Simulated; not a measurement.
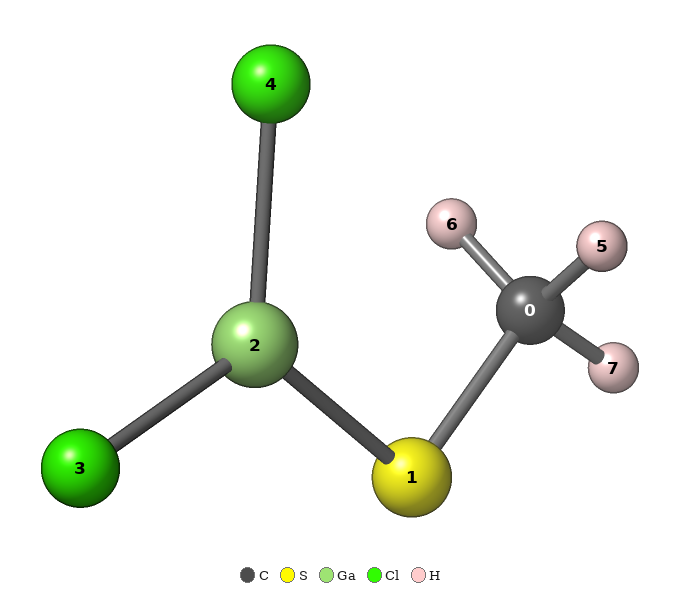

The picture shows the input geometry. Atoms are numbered from 0, in the order of the input.

Input:

```yaml
crystal:
  periodic: [false, false, false]
  atoms:
    - {symbol: C, position_ang: [-0.199056, -0.105006, 1.426123]}
    - {symbol: S, position_ang: [0.544437, -1.218502, 0.192595]}
    - {symbol: Ga, position_ang: [0.309024, -0.055133, -1.621595]}
    - {symbol: Cl, position_ang: [0.982345, -0.784033, -3.498854]}
    - {symbol: Cl, position_ang: [-0.611513, 1.868397, -1.573215]}
    - {symbol: H, position_ang: [-1.248522, 0.081969, 1.208871]}
    - {symbol: H, position_ang: [0.341455, 0.837250, 1.485621]}
    - {symbol: H, position_ang: [-0.118171, -0.624943, 2.380455]}
basis:
  gaussian: {orbitals: "6-31G*"}
hamiltonian: {xc: {name: r2SCAN}, dispersion: d3bj}
md: {timestep: 0.5 fs, n_steps: 30, ensemble: nvt_langevin, temperature: 1000, initial_velocities: maxwell_boltzmann, friction: 0.01, seed: 529}
```

It was started with:

```sh
dft run in.yaml --threads 4 --pin off --events-out ev --progress --plain --max-ram 10444MiB
```

What the program printed (its end):

```
mean field -89336.07805332 eV, -3283.0403142909 hartree, gradient 1.3e-5 eV, S^2 0.000000; 1 other end points of the search recorded, 0 dependent functions left out
the calculation of the forces begins
reference -89336.07806588 eV, -3283.0403147526 hartree; 45, 45 occupied and 68, 68 virtual orbitals, 1355 factors
md step    30: t =    15.00 fs  T =   447.2 K  F+E_penalty+E_count = -89336.14691777 eV  E_kin = 0.462400 eV  (30 SCF iters)
Total energy: -89336.14693033 eV, -3283.0428454744 hartree
Atom 0 at    -0.220257    -0.146630     1.447922 Å, force    -0.830094     1.025611     1.308081 eV/Å
Atom 1 at     0.596024    -1.181710     0.170751 Å, force     0.106831     0.252364     0.231346 eV/Å
Atom 2 at     0.342699     0.012210    -1.611824 Å, force     1.686615    -3.240510    -0.620902 eV/Å
Atom 3 at     0.928608    -0.820155    -3.532633 Å, force    -0.045570     0.199936     0.444264 eV/Å
Atom 4 at    -0.651332     1.717390    -1.585897 Å, force    -1.791364     3.255344     0.004363 eV/Å
Atom 5 at    -1.290892     0.165246     1.221800 Å, force     1.270862    -0.490019    -0.068512 eV/Å
Atom 6 at     0.316039     0.780793     1.854249 Å, force    -0.265246    -1.184086    -1.073902 eV/Å
Atom 7 at    -0.264172    -0.832445     2.313782 Å, force    -0.132035     0.181361    -0.224738 eV/Å
Dipole moment:    -0.155532     0.200547     0.600329 e Å
```

The run converged.

Timing: a run of the calculation behind this (8 atoms in its input) took 1.7 min of wall time on 4 threads of Arm Neoverse V1. The host was shared with other jobs. The program was a development build.
